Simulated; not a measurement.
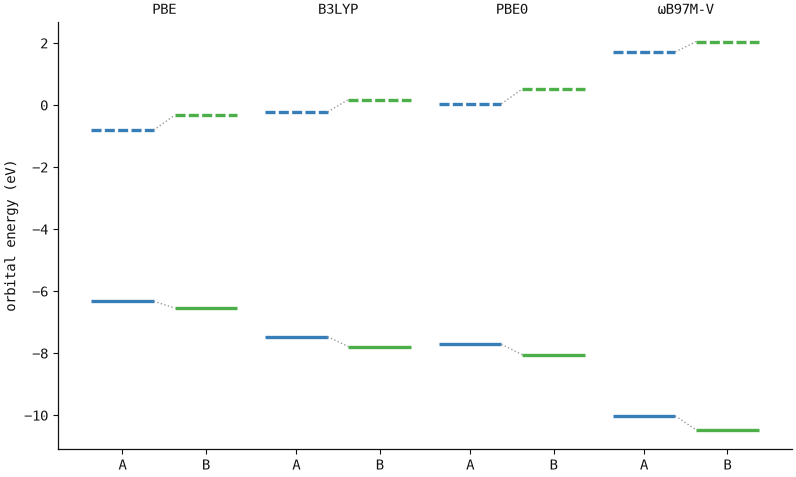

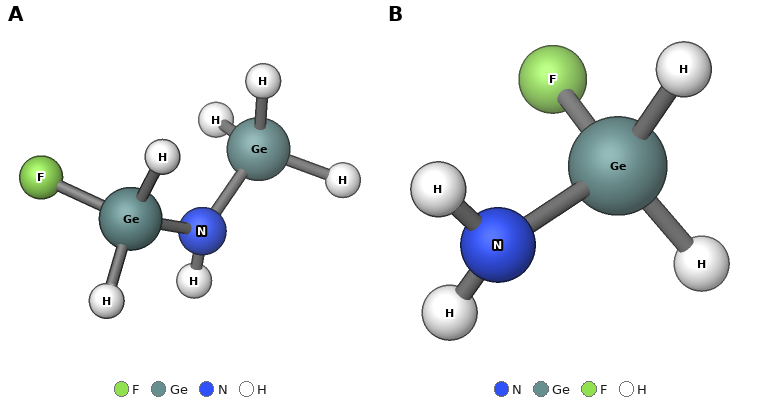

One change: A, Ge₂NH₆F (SMILES [F][GeH2][NH][GeH3]), becomes B, GeNH₄F (SMILES [NH2][GeH2][F]). GeH₃ on N is replaced by H. HOMO (solid) and LUMO (dashed) computed in def2-TZVPP at PBE0-D4/def2-TZVP geometries, both minima by their frequencies, gas phase. Empty levels above zero depend strongly on the basis.

What does the change do to HOMO and LUMO?

PBE: the HOMO falls by 0.22 eV, the LUMO rises by 0.48 eV, and the separation goes from 5.52 to 6.21 eV. B3LYP: the HOMO falls by 0.32 eV, the LUMO rises by 0.40 eV, and the separation goes from 7.24 to 7.97 eV. PBE0: the HOMO falls by 0.34 eV, the LUMO rises by 0.48 eV, and the separation goes from 7.75 to 8.57 eV. ωB97M-V: the HOMO falls by 0.45 eV, the LUMO rises by 0.33 eV, and the separation goes from 11.73 to 12.51 eV.

Do the functionals agree on the effect?

They agree on the direction for both levels; the HOMO shift lies between −0.45 and −0.22 eV and the LUMO shift between 0.33 and 0.48 eV, while the separations themselves differ by up to 6.3 eV between functionals.

Caveats: one conformer of each flexible molecule.
